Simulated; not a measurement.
**Alloy of PbSe and PbTe (20 of 32 Se sites exchanged), 64 atoms**

How does this alloy cell relax, and what gap do PBEsol give?

Program: an electronic-structure code, PAW, plane waves. These are calculated values, not measurements.

**1. The system as built**

64 atoms (12 Se, 20 Te, 32 Pb); a = 12.622 Å, b = 12.622 Å, c = 12.622 Å, α = 90.00°, β = 90.00°, γ = 90.00°. All atoms were shaken off their sites by about 0.02 Å along each axis; atoms next to an added one may be pushed further to make room.

The runs, in order: (2) PBEsol cell relaxation at the single k point (¼, ¼, ¼), on 1 × NVIDIA GB200 with 8 threads of Arm Neoverse-V2.

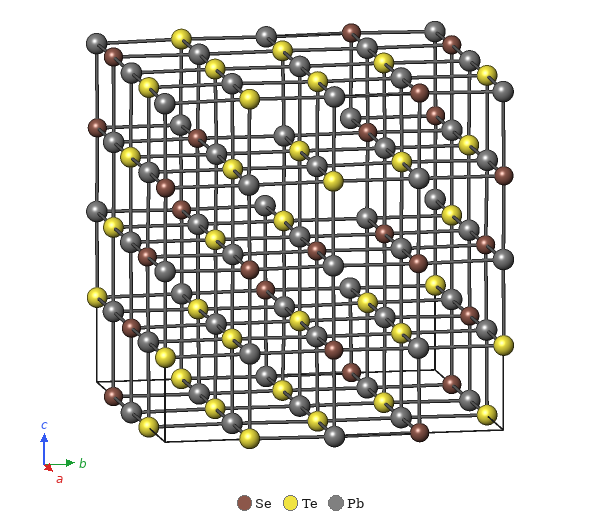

The starting cell, seen slightly off an axis (selenium brown, tellurium yellow, lead grey). Atoms on faces are repeated.

**2. Relaxing cell and atoms with PBEsol**

File in.yaml:

```yaml
crystal:
  lattice:
    - [12.621600, 0.000000, 0.000000]
    - [0.000000, 12.621600, 0.000000]
    - [0.000000, 0.000000, 12.621600]
  atoms:
    - { symbol: Se, position: [0.250891, 0.998673, 0.001571] }
    - { symbol: Se, position: [0.747103, 0.998775, 0.500690] }
    - { symbol: Se, position: [0.747598, 0.499397, 0.500404] }
    - { symbol: Se, position: [0.001166, 0.250225, 0.498460] }
    - { symbol: Se, position: [0.996871, 0.753411, 0.000396] }
    - { symbol: Se, position: [0.996740, 0.749586, 0.498250] }
    - { symbol: Se, position: [0.500766, 0.749272, 0.498196] }
    - { symbol: Se, position: [0.000417, 0.001589, 0.748486] }
    - { symbol: Se, position: [0.999379, 0.499032, 0.252966] }
    - { symbol: Se, position: [0.501379, 0.001305, 0.247377] }
    - { symbol: Se, position: [0.249294, 0.247092, 0.752951] }
    - { symbol: Se, position: [0.249266, 0.750751, 0.752502] }
    - { symbol: Te, position: [0.250034, 0.998913, 0.499593] }
    - { symbol: Te, position: [0.250694, 0.498530, 0.001805] }
    - { symbol: Te, position: [0.250975, 0.502065, 0.501023] }
    - { symbol: Te, position: [0.750449, 0.002317, 0.999836] }
    - { symbol: Te, position: [0.751061, 0.501612, 0.999484] }
    - { symbol: Te, position: [0.002783, 0.249594, 0.001380] }
    - { symbol: Te, position: [0.497950, 0.249387, 0.000721] }
    - { symbol: Te, position: [0.501952, 0.249176, 0.498875] }
    - { symbol: Te, position: [0.500097, 0.747840, 0.001224] }
    - { symbol: Te, position: [0.003079, 0.000581, 0.249358] }
    - { symbol: Te, position: [0.996775, 0.498366, 0.749667] }
    - { symbol: Te, position: [0.498731, 0.999100, 0.750162] }
    - { symbol: Te, position: [0.499130, 0.498845, 0.250252] }
    - { symbol: Te, position: [0.500280, 0.498283, 0.751261] }
    - { symbol: Te, position: [0.247495, 0.249245, 0.249741] }
    - { symbol: Te, position: [0.249915, 0.750025, 0.250944] }
    - { symbol: Te, position: [0.746817, 0.249027, 0.250256] }
    - { symbol: Te, position: [0.751305, 0.250581, 0.751027] }
    - { symbol: Te, position: [0.750493, 0.749076, 0.249682] }
    - { symbol: Te, position: [0.753677, 0.749677, 0.754536] }
    - { symbol: Pb, position: [0.002436, 0.999024, 0.996792] }
    - { symbol: Pb, position: [0.999947, 0.000236, 0.502030] }
    - { symbol: Pb, position: [0.997474, 0.501506, 0.997995] }
    - { symbol: Pb, position: [0.998327, 0.497769, 0.501120] }
    - { symbol: Pb, position: [0.501129, 0.001258, 0.998509] }
    - { symbol: Pb, position: [0.502262, 0.998973, 0.500332] }
    - { symbol: Pb, position: [0.500115, 0.499148, 0.999948] }
    - { symbol: Pb, position: [0.501533, 0.498814, 0.498462] }
    - { symbol: Pb, position: [0.249296, 0.252409, 0.000120] }
    - { symbol: Pb, position: [0.248594, 0.249104, 0.499521] }
    - { symbol: Pb, position: [0.249946, 0.748913, 0.000504] }
    - { symbol: Pb, position: [0.249742, 0.748182, 0.499567] }
    - { symbol: Pb, position: [0.752137, 0.248330, 0.002548] }
    - { symbol: Pb, position: [0.752483, 0.250289, 0.499740] }
    - { symbol: Pb, position: [0.749744, 0.748570, 0.001207] }
    - { symbol: Pb, position: [0.748113, 0.748950, 0.498701] }
    - { symbol: Pb, position: [0.252899, 0.998083, 0.252331] }
    - { symbol: Pb, position: [0.250360, 0.999407, 0.750200] }
    - { symbol: Pb, position: [0.252115, 0.503561, 0.247942] }
    - { symbol: Pb, position: [0.250622, 0.503443, 0.750944] }
    - { symbol: Pb, position: [0.749521, 0.001073, 0.249952] }
    - { symbol: Pb, position: [0.750413, 0.002919, 0.749922] }
    - { symbol: Pb, position: [0.750079, 0.498559, 0.248412] }
    - { symbol: Pb, position: [0.748739, 0.499925, 0.749521] }
    - { symbol: Pb, position: [0.001438, 0.250663, 0.251025] }
    - { symbol: Pb, position: [0.997349, 0.248343, 0.747265] }
    - { symbol: Pb, position: [0.996974, 0.749459, 0.249475] }
    - { symbol: Pb, position: [0.001004, 0.750520, 0.749973] }
    - { symbol: Pb, position: [0.498785, 0.252170, 0.249931] }
    - { symbol: Pb, position: [0.503030, 0.252498, 0.750810] }
    - { symbol: Pb, position: [0.496792, 0.751479, 0.251452] }
    - { symbol: Pb, position: [0.500001, 0.751121, 0.750529] }
  symmetry: { detect: false }
kpoints:
  mp_grid: { grid: [1, 1, 1], shift: [0.25, 0.25, 0.25] }
hamiltonian:
  xc: pbesol
scf:
  occupations: { method: fermi_dirac, width: 0.01 }
relax:
  f_tol: 0.03
  max_steps: 80
  escape_saddle: false
  adjacent_minimum: "off"
  cell: { fix: [shape] }
output:
  forces: true
  eigenvalues: true
  populations: true
```

Run with:

```console
> dft run in.yaml --threads 8 --pin off --max-ram 118750MiB --runs-dir r --events-out ev --progress --plain --backend cuda --devices 0, --max-vram 170GiB
```

Standard output:

```text
Pseudopotentials: kind: paw
Functional definition: PBEsol
  exchange = pbesol_x
  correlation = pbesol_c
Crystal: 64 atoms, lattice volume = 2010.681 Å³
Basis set: ecut = 420 eV, 39127 PW (Γ), exchange–correlation on 180×180×180 points (8 copies of the dense FFT grid, shifted against one another)
Bands: 576, of which v1, the nominal top of the filled ones, is band 480 counted from 1 (479 counted from 0)
Symmetry: 1 space group operations
k-points: 1
Non-local potential: Se, projectors of the file, l = 0: 2, l = 1: 2, l = 2: 3, l = 3: 1
Non-local potential: Te, projectors of the file, l = 0: 2, l = 1: 2, l = 2: 2, l = 3: 2
Non-local potential: Pb, projectors of the file, l = 0: 2, l = 1: 2, l = 2: 2, l = 3: 2
PAW form: soft (Blöchl's): semilocal exchange-correlation on the pseudo side does not see the compensation charge
PAW frozen core: Se, regenerated for the run's functional, and the local potential with it (the file was generated under x = pbe(κ = 0.804, μ = 0.2195149727645171), c = pbe(β = 0.06672455060314922))
PAW frozen core: Te, regenerated for the run's functional, and the local potential with it (the file was generated under x = pbe(κ = 0.804, μ = 0.2195149727645171), c = pbe(β = 0.06672455060314922))
PAW frozen core: Pb, regenerated for the run's functional, and the local potential with it (the file was generated under x = pbe(κ = 0.804, μ = 0.2195149727645171), c = pbe(β = 0.06672455060314922))
PAW one-centre angular grid: Se, 590 points (default); XC on 64 Gauss nodes
PAW one-centre angular grid: Te, 590 points (default); XC on 64 Gauss nodes
PAW one-centre angular grid: Pb, 590 points (default); XC on 64 Gauss nodes
Initial density: superposition of atomic densities (neutral atoms: chi_scale 0, normalization atom), corrected by the library's trained network
Initial wavefunctions: pseudopotential atomic-orbital guess
Functional: x = pbesol(κ = 0.804, μ = 0.12345679012345678), c = pbesol(β = 0.046)
SCF iter   1: F=—  HF=-579304.826383 eV  |F-HF|=—  |Δ(HF+E_count)|=         —  Δρ=2.40e-3  dr2=2.30e-1  ethr=1.77e-3  ⟨swp⟩=7.0  Hψ=2293  notcnv=0  defer=6
preconditioner: auto → Resta (q_TF=auto, 2.412 Å⁻¹)  ε∞=3.2  [insulator: Δε(μ)=1.178 eV  Ē_g=14.145 eV  σ=0.010 eV  W_gap=1.00  n_scr=460 (ndim 8)  ℏωp=20.9 eV  f_vac=0.016  D(μ)=0.00/eV (n_scr^D=0)  ε∞_Penn≈3.2]
SCF iter   2: F=—  HF=-579304.710719 eV  |F-HF|=—  |Δ(HF+E_count)|=   1.16e-1  Δρ=1.11e-3  dr2=2.99e-2  ethr=2.39e-5  ⟨swp⟩=4.0  Hψ=1296  notcnv=0  defer=92
SCF iter   3: F=—  HF=-579304.708389 eV  |F-HF|=—  |Δ(HF+E_count)|=   2.33e-3  Δρ=3.64e-4  dr2=5.63e-3  ethr=3.11e-6  ⟨swp⟩=2.0  Hψ=943  notcnv=0  defer=92
SCF iter   4: F=—  HF=-579304.711534 eV  |F-HF|=—  |Δ(HF+E_count)|=   3.15e-3  Δρ=1.66e-4  dr2=6.70e-4  ethr=5.87e-7  ⟨swp⟩=2.0  Hψ=954  notcnv=0  defer=92
SCF iter   5: F=—  HF=-579304.704793 eV  |F-HF|=—  |Δ(HF+E_count)|=   6.74e-3  Δρ=5.05e-5  dr2=1.30e-4  ethr=6.98e-8  ⟨swp⟩=2.0  Hψ=959  notcnv=0  defer=92
SCF iter   6: F=—  HF=-579304.709439 eV  |F-HF|=—  |Δ(HF+E_count)|=   4.65e-3  Δρ=1.61e-5  dr2=1.25e-5  ethr=1.35e-8  ⟨swp⟩=2.0  Hψ=924  notcnv=0  defer=92
SCF iter   7: F=—  HF=-579304.709447 eV  |F-HF|=—  |Δ(HF+E_count)|=   8.16e-6  Δρ=7.46e-6  dr2=1.86e-6  ethr=1.30e-9  ⟨swp⟩=2.0  Hψ=962  notcnv=0  defer=92
SCF iter   8: F=—  HF=-579304.709448 eV  |F-HF|=—  |Δ(HF+E_count)|=   8.02e-7  Δρ=2.50e-6  dr2=2.76e-7  ethr=1.94e-10  ⟨swp⟩=2.0  Hψ=964  notcnv=0  defer=92
SCF iter   9: F=-579304.709448 eV  HF=-579304.709448 eV  |F-HF|=3.73e-9  |Δ(HF+E_count)|=   8.07e-8  Δρ=8.60e-7  dr2=3.05e-8  ethr=1.04e-11  ⟨swp⟩=12.0  Hψ=3446  notcnv=0
SCF 1 converged in 9 iterations: F = -579304.709448 eV  dr2 = 3.05e-8
relax step   1: F+E_penalty+E_count = -579304.70944761 eV  Δ(F+E_penalty+E_count) = +0.000e0 eV  max|allowed force component| = 6.121e-1 eV/Å  Δτ_max = 0.0000 Å  P = +0.432 GPa  Ω = 2010.681 Å³  fix = [alpha, beta, gamma, b/a, c/a]  reactions: b/a +0.026, c/a -0.005 GPa; alpha +0.045, beta +0.044, gamma +0.048 GPa/rad  (9 SCF iters, dr2 threshold 1.00e-7 eV, accepted)
[... 15 lines left out ...]
relax step   2: F+E_penalty+E_count = -579305.55098623 eV  Δ(F+E_penalty+E_count) = -8.415e-1 eV  max|allowed force component| = 2.754e-1 eV/Å  Δτ_max = 0.1970 Å  P = -0.446 GPa  Ω = 2040.052 Å³  energy of the carried Pulay correction = -3.722e-3 eV  fix = [alpha, beta, gamma, b/a, c/a]  reactions: b/a +0.105, c/a -0.047 GPa; alpha +0.063, beta +0.031, gamma +0.040 GPa/rad  (8 SCF iters, dr2 thres [...]
[... 3 lines left out ...]
relax step   3: F+E_penalty+E_count = -579305.72742152 eV  Δ(F+E_penalty+E_count) = -1.764e-1 eV  max|allowed force component| = 2.869e-2 eV/Å  Δτ_max = 0.0923 Å  P = +0.060 GPa  Ω = 2017.841 Å³  energy of the carried Pulay correction = -9.156e-4 eV  fix = [alpha, beta, gamma, b/a, c/a]  reactions: b/a +0.104, c/a -0.048 GPa; alpha +0.048, beta +0.050, gamma +0.047 GPa/rad  (7 SCF iters, dr2 thres [...]
[... 13 lines left out ...]
relax step   4: F+E_penalty+E_count = -579305.73027664 eV  Δ(F+E_penalty+E_count) = -2.855e-3 eV  max|allowed force component| = 9.308e-3 eV/Å  Δτ_max = 0.0219 Å  P = -0.000 GPa  Ω = 2020.317 Å³  energy of the carried Pulay correction = -1.231e-3 eV  fix = [alpha, beta, gamma, b/a, c/a]  reactions: b/a +0.104, c/a -0.048 GPa; alpha +0.048, beta +0.048, gamma +0.047 GPa/rad  (8 SCF iters, dr2 thres [...]
[... 9 lines left out ...]
relax step   5: F+E_penalty+E_count = -579305.73162565 eV  Δ(F+E_penalty+E_count) = -1.349e-3 eV  max|allowed force component| = 9.309e-3 eV/Å  Δτ_max = 0.0000 Å  P = -0.000 GPa  Ω = 2020.317 Å³  fix = [alpha, beta, gamma, b/a, c/a]  reactions: b/a +0.104, c/a -0.048 GPa; alpha +0.048, beta +0.048, gamma +0.047 GPa/rad  stress off target by 7.98e-5 GPa on what of the cell is left free  SCF on the [...]
SCF converged after 5 iterations
Free energy (F): -579305.731626 eV
Harris-Foulkes:  -579305.731626 eV  (|F-HF|=0.00e0)
Internal energy: -579305.731626 eV  (E = F + TS)
E sigma→0 (E₀):  -579305.731626 eV
Fermi energy:    9.173348 eV
--- Per-component energies (eV) ---
  E_band       = -11466.276279
  E_kinetic    = 14250.244630
  E_local      = -90245.930019  (includes V_loc(G=0)·N_el)
  E_nonlocal   = -2001.138350
  E_hartree    = 44847.076319
  E_xc         = -10731.843702
  E_vxc        = -7524.597622  (∫ρ·V_xc dr)
  E_paw        = -442240.429272  (= ΣΔE_a)
  E_vpaw       = -15639.001226  (= ΣTr[D̂ρ^β])
  E_aug_tail   = -0.009436  (compensation charges beyond the density's cutoff)
  E_ewald      = -93205.287236
  E_core_change = 21.585440  (= ΣΔE_core)
  E_smearing   = -0.000000  (= −TS)
  E_closure    = -0.000000  (closes the sum)
  Σ components = -579305.731626   (vs F -579305.731626, Δ=0.00e0)
--- Forces (eV/Å), atoms counted from 1 ---
  atom   1  Se    -0.00008544     0.00185234    -0.00204389
  atom   2  Se    -0.00279855    -0.00063727     0.00112554
[... 1 atom left out ...]
  atom   4  Se    -0.00470268    -0.00803257     0.00539056
  atom   5  Se     0.00172073     0.00406418    -0.00799233
  atom   6  Se    -0.00930865    -0.00442833    -0.00057384
[... 5 atoms left out ...]
  atom  12  Se    -0.00434510    -0.00362525     0.00531416
[... 9 atoms left out ...]
  atom  22  Te    -0.00430715    -0.00044981    -0.00677523
  atom  23  Te    -0.00480130    -0.00596018    -0.00257140
[... 12 atoms left out ...]
  atom  36  Pb     0.00417650     0.00866127     0.00239901
[... 22 atoms left out ...]
  atom  59  Pb     0.00536641     0.00038896     0.00561531
[... 5 atoms left out ...]
  max |Σ_I F_I| component: 7.21e-7 eV/Å
--- Stress (GPa, compression-positive) ---
       -0.056114      -0.047065      -0.047997
       -0.047065       0.104316      -0.048116
       -0.047997      -0.048116      -0.048441
  P = ⅓ Tr σ = -0.0001 GPa (-0.001 kbar)
--- Band table (eV) ---
  k-point 0: bands = [... 468 lower levels ..., "7.9369", "7.9652", "7.9792", "8.0090", "8.0435", "8.2354", "8.2636", "8.2824", "8.3802", "8.5146", "8.5689", "8.6359", "9.7108", "9.8491", "9.9208", "9.9751", "10.0986", "10.1715", "10.2344", "10.2964", "10.3277", "10.3697", "10.4209", "10.4677", ... 84 higher levels ...]
--- Relaxed structure (4 steps of the walk, 4 accepted, 1 SCFs on fresh bases) ---
  F+E_penalty+E_count = -579305.73162565 eV   max|allowed force component| = 9.309e-3 eV/Å   (the final SCF, on the basis selected at the relaxed cell)
  cell:  # Å, volume = 2020.3172 Å³
    - [12.641730240406215, 2.46454929650843e-144, 3.659268053591737e-145]
    - [2.46454929650843e-144, 12.641730240406215, -1.6461173620998539e-143]
    - [3.659268053591737e-145, -1.6461173620998539e-143, 12.641730240406215]
  atoms:
    - { symbol: Se, position: [0.24956447426931155, 0.9991875339906114, -0.0011543065854550604] }
    - { symbol: Se, position: [0.7509789485045825, 0.9987325505145491, 0.49991950825666515] }
[... 62 atoms left out ...]
--- Löwdin populations: 64 sites ---
  site symbol       q [e]
     0     Se     16.3550
     1     Se     16.3657
[... 62 atoms left out ...]
  spilling = 0.001897 (of n_electrons = 960.000000)
```

Wall time 8 s (1 × NVIDIA GB200 with 8 threads of Arm Neoverse-V2, shared host); peak host memory 2.2 GiB.

The walk (solves on a freshly chosen basis count as rows, and their energies jump a little):

```
accepted step  energy change (eV)  largest force component (eV/Å)  SCF cycles  pressure (GPa)
            1               0.000                           0.612           9            0.43
            2              -0.842                           0.275           8           -0.45
            3              -1.018                           0.029           7            0.06
            4              -1.021                           0.009           8            0.00
            5              -1.022                           0.009           5            0.00
```

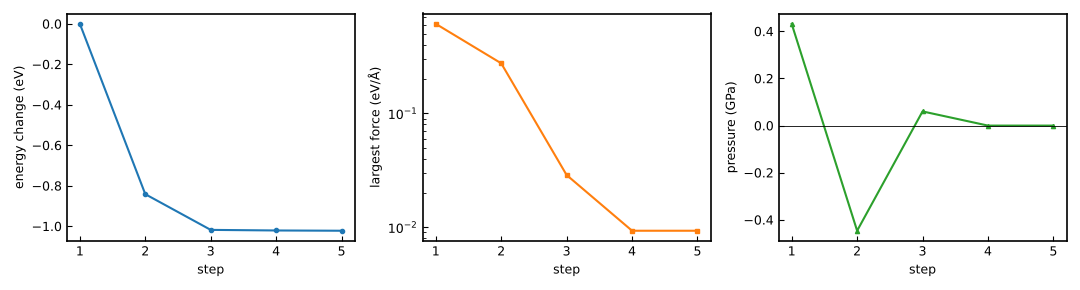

Energy, largest force component and pressure along the relaxation.

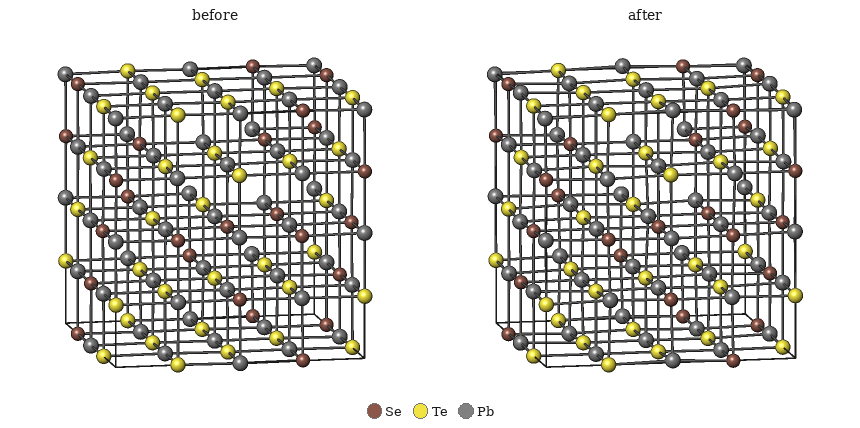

The cell before and after the relaxation.

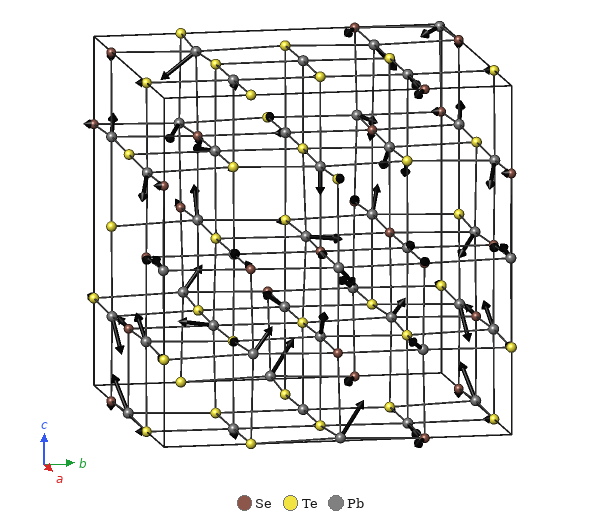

The relaxed cell; black arrows show the larger shifts of the atoms, drawn 11 times longer.

|  | before | after | change |
| --- | --- | --- | --- |
| a (Å) | 12.622 | 12.642 | +0.16 % |
| b (Å) | 12.622 | 12.642 | +0.16 % |
| c (Å) | 12.622 | 12.642 | +0.16 % |
| volume (Å³/atom) | 31.417 | 31.567 | +0.48 % |

Bond lengths by pair after relaxation (within a distance cut, which drops stretched bonds):

```
 pair  count  mean (Å)  spread (Å)  least   most
Pb–Se     70     3.097       0.037  3.057  3.191
Pb–Te    120     3.199       0.043  3.145  3.269
```

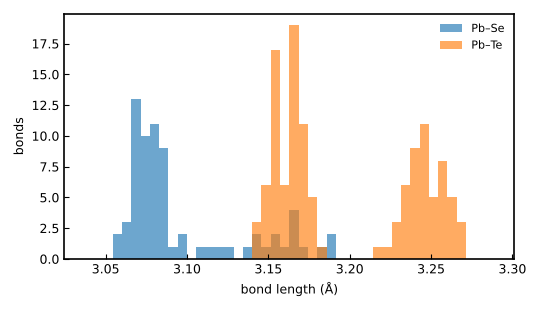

Spread of the bond lengths.

Spacing of the frontier levels at the single k point (¼, ¼, ¼): 1.07 eV (8.636 to 9.711 eV). This point lies off Γ, so the spacing can exceed the gap by much.

**3. Results**

| level | time | top filled to lowest empty (eV) |
| --- | --- | --- |
| PBEsol, relaxation | 8 s (GPU) | 1.07 |

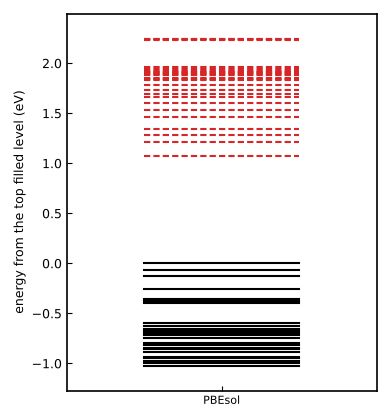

Levels near the gap by PBEsol: filled black, empty red and dashed.

```
     quantity                                                                         value
   relaxation                                              5 recorded steps, 1.02 eV gained
largest shift                                                0.16 Å (Pb62 and others alike)
 relaxed cell  a = 12.642 Å, b = 12.642 Å, c = 12.642 Å, α = 90.00°, β = 90.00°, γ = 90.00°
   mean bonds                                                    Pb–Se 3.097, Pb–Te 3.199 Å
```

**In words.** Relaxation gains 1.02 eV, with shifts up to 0.16 Å (Pb62 and others alike), while the volume changes by +0.5 %. Part of this undoes the random shake of the start. The mean lengths of the listed bonds run from Pb–Se 3.10 Å to Pb–Te 3.20 Å. Spin–orbit coupling is left out, which matters for the band edges of the heavier elements here. With one k point the spacing samples only the states that fold onto it, so it can exceed the gap over the zone.
